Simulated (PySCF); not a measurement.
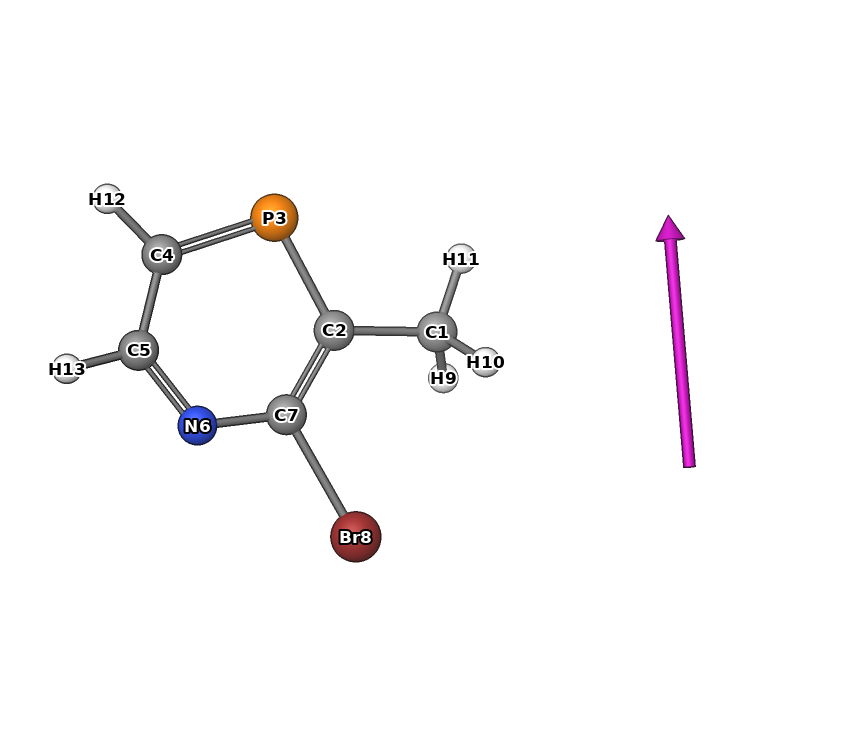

The arrow beside the molecule shows the direction of the dipole moment, from the negative to the positive end (its length means nothing). The computed structure is the end point of a GFN2-xTB optimisation. No frequency run is at hand to confirm it as a minimum. Level of theory: B3LYP/def2-SVPD, gas phase (PySCF 2.14.0).

Estimate the dipole moment.

Answer. 2.27 D; it points from the side of Br8 to the side of H12 (the outermost atoms at the two ends).

The geometry is semi-empirical. Around Br, P such bond lengths and angles can be off by a tenth of an ångström or more and by several degrees, and values that hang on the shape move with them.

Run time: the TDDFT B3LYP/def2-SVPD run behind this (13 atoms in its input) took 48 s of wall time on one thread of Intel Xeon Platinum 8488C, with a peak memory of 0.89 GiB. The host was shared with other jobs, which can slow a run.
